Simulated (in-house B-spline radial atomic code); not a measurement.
Level of theory: scalar-relativistic (spin-free one-electron X2C) exchange-only LDA (Slater), spin-polarised, spherical fractional occupations, Fermi nucleus, basis-set limit. Computed with an in-house B-spline radial code. The occupation of the 3d shell is varied from Fe ([Ar] 3d6 4s2 (high spin)) to Fe with charge -0.4 ([Ar] 3d6.4 4s2 (3d: 5 up, 1.4 down)), with spherical fractional occupations. Wanted, and plotted below: the total energy less the straight line between the end points, and the eigenvalue of 3d↓.

The curve is convex (below the straight line), with the largest deviation among the points computed, −0.19 eV, at 0.2. The eigenvalue, which is the slope of the energy (Janak's theorem), moves from −3.97 eV at 0 to −0.129 eV at 0.4. Convexity is the mark of the delocalisation error, which puts fractional charges too low; for p, d and f shells the spherical spreading of the fraction adds to it. One end point is itself fractional, so the deviation from the line between whole numbers would be larger.

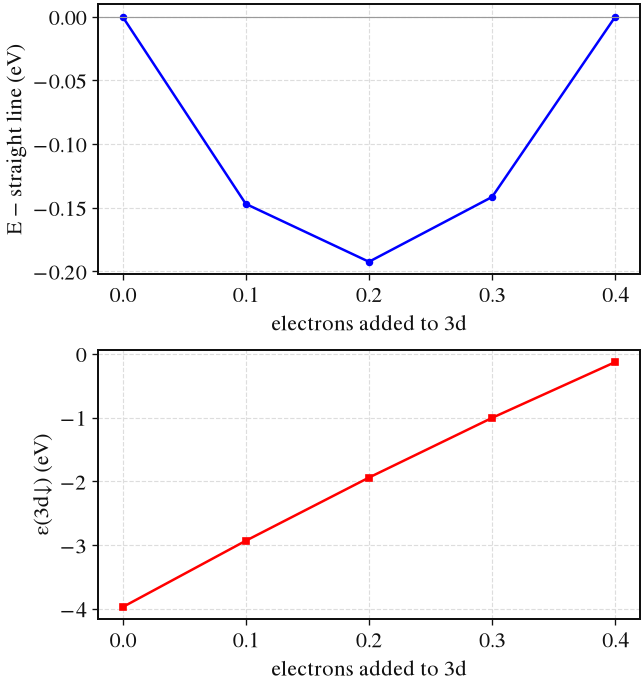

Time and hardware: 5 timed runs behind this took 0.17 to 0.29 s of wall time each (median 0.19 s), on one thread (processor not recorded).
